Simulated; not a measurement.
# How the atoms of LiLaO₂ vibrate

LiLaO₂, tetragonal, space group P4̄m2 (No. 115), with a = 3.984 Å and c = 3.519 Å. The arrows show how the atoms move in three of the vibrations at the zone centre; half a period later all arrows turn round. Modes computed with PBE by linear response (a plane-wave cutoff of 420 eV and 6 × 6 × 6 k-points), at the computed lattice constants.

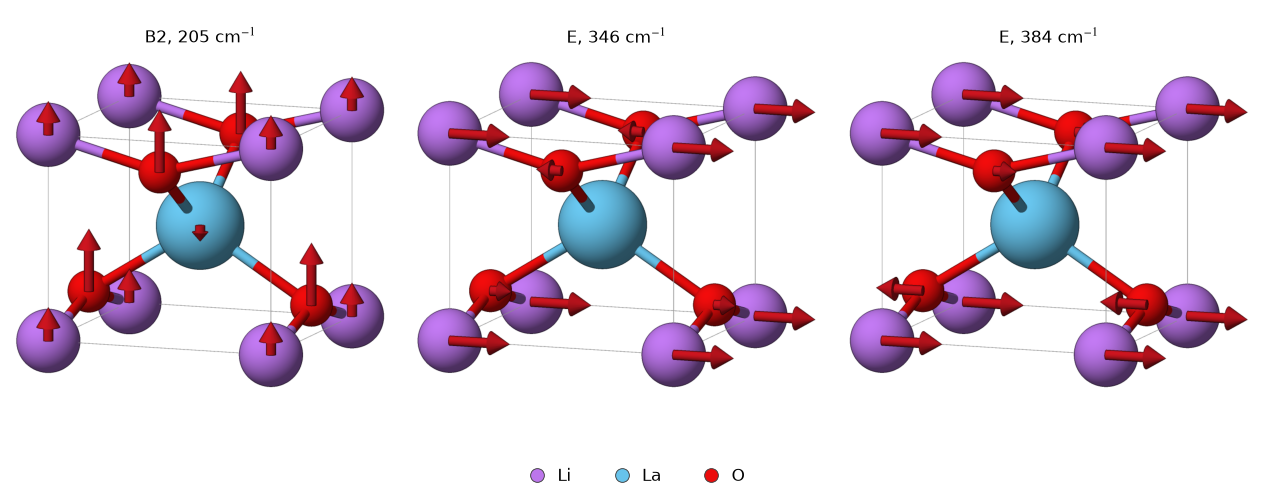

- The B2 mode at 205 cm⁻¹: O has 74 % of the kinetic energy. It absorbs infrared light.
- The E mode at 346 cm⁻¹ is twofold, so the motion can also point elsewhere; in it Li has 57 % of the kinetic energy. It absorbs infrared light.
- The E mode at 384 cm⁻¹ is twofold, so the motion can also point elsewhere; in it only Li and O atoms move. It absorbs infrared light.
- For polar vibrations these are the transverse frequencies; the longitudinal partner, which the crystal's own electric field lifts, lies higher.

The structure was drawn up for calculations; no measured crystal of this kind stands behind it.

Run time: 2.1 min on 2 threads of Arm Neoverse N1, shared host (DFPT phonons, PBE, LiLaO2, 4 atoms, k-mesh 6×6×6, cutoff 420 eV).
